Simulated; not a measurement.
# ZnCd2Se3: what the fields show

The calculation's input:

```
crystal:
  lattice:
    - [3.9053323183, -2.7e-09, 0.0]
    - [-1.9526661568, 3.3821169992, 0.0]
    - [0.0, 0.0, 9.6425472882]
  atoms:
    - { symbol: Zn, position: [0.0, 0.0, 0.0] }
    - { symbol: Cd, position: [0.3333333333, 0.6666666667, 0.6726818686] }
    - { symbol: Cd, position: [0.6666666667, 0.3333333333, 0.3273181314] }
    - { symbol: Se, position: [0.3333333333, 0.6666666667, 0.1511007334] }
    - { symbol: Se, position: [0.6666666667, 0.3333333333, 0.8488992666] }
    - { symbol: Se, position: [0.0, 0.0, 0.5] }
kpoints:
  mp_grid: { grid: [12, 12, 4] }
  band_path:
    path:
      - [0.0, 0.0, 0.0]
      - [0.5, 0.0, 0.0]
      - [0.3333333333, 0.3333333333, 0.0]
      - [0.0, 0.0, 0.5]
      - [0.5, 0.0, 0.5]
      - [0.3333333333, 0.3333333333, 0.5]
    npoints: 1
hamiltonian:
  xc: r2scan
  dispersion: rvv10
scf:
  occupations: { method: fermi_dirac, width: 0.03 }
  n_extra_bands: 5
output:
  forces: true
  stress: true
  eigenvalues: true
  write_density: true
  write_potential: true
  elf: true
  volumetric_format: npy
```

Launched as:

```sh
dft run input.yaml --threads 2 --pin off --max-ram 2211MiB --backend cpu --events-out ev --progress --plain --runs-dir out
```

Below, planes, directions and counts refer to the conventional cell (a = 3.91 Å, b = 3.91 Å, c = 9.64 Å, α = 90.00°, β = 90.00°, γ = 120.00°).

Space group P-3m1; a cell that goes back to a database of computed crystals (as listed there, or changed since), not necessarily the ambient phase; started from the CaSm2S3-164 prototype, which need not be the ambient phase.

These are results of DFT, r2SCAN+rVV10, plane waves, PAW, not measurements.

Core electrons are frozen (PAW), and the valence fields are smoothed inside the atomic spheres.

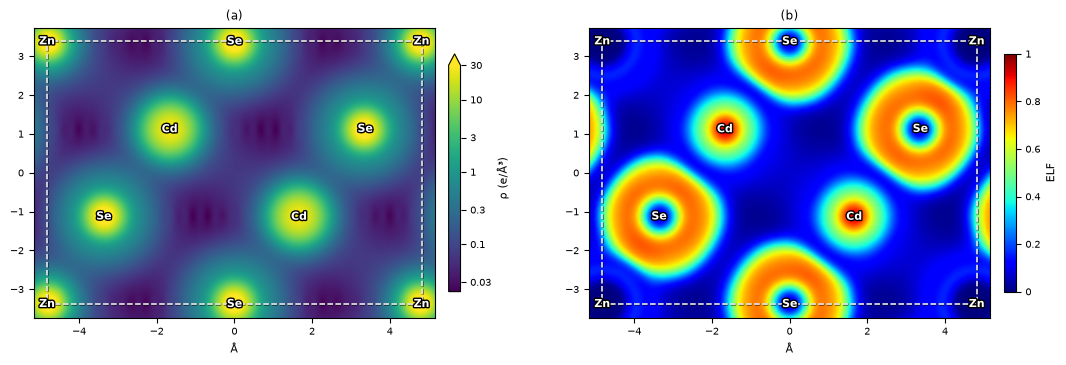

Figure 1. (a) valence pseudo-density; (b) electron localisation function on the (110) plane of the conventional cell.

What do the fields say about this system?

Answer.
- The plane passes through Zn, Cd and Se nuclei.
- Zn–Se (2.68 Å): ρ at the midpoint is about 0.3 e/Å³, with its minimum of 0.27 e/Å³ about 1.2 Å from Zn; the ELF is about 0.55 at the midpoint and 0.15 at its lowest between the atoms.
- Cd–Se (2.80 Å): ρ at the midpoint is about 0.28 e/Å³; the ELF is about 0.30 at the midpoint and 0.15 at its lowest between the atoms.
- Between the atoms the lowest density in this plane is 0.02 e/Å³.
- The features right at Cd lie inside the PAW spheres, where the map follows smoothed inner orbitals and isn't to be read closely.

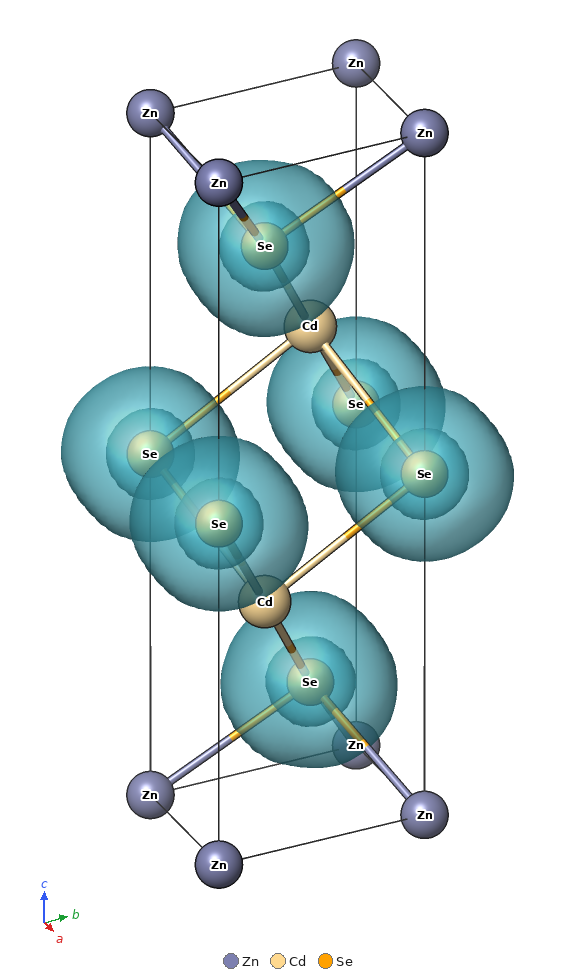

Figure 2. Isosurface of the ELF at 0.7 (cyan), seen slightly off an axis. Only the valence region is drawn (cores and ρ < 0.01 e/Å³ removed). Sticks mark near contacts.

What do the ELF domains correspond to?

Answer. The surface consists of three regions wrapped around Se (the valence shell of each), counted in one cell of 6 atoms. Any copies at cell faces, edges or corners count once.

The r2SCAN+rVV10 single point behind this (6 atoms in its input) took 26 s (wall time) on 2 threads of Intel Xeon Platinum 8488C (Sapphire Rapids), with a peak memory of 1.1 GiB. The host was shared with other jobs. The program was a development build.
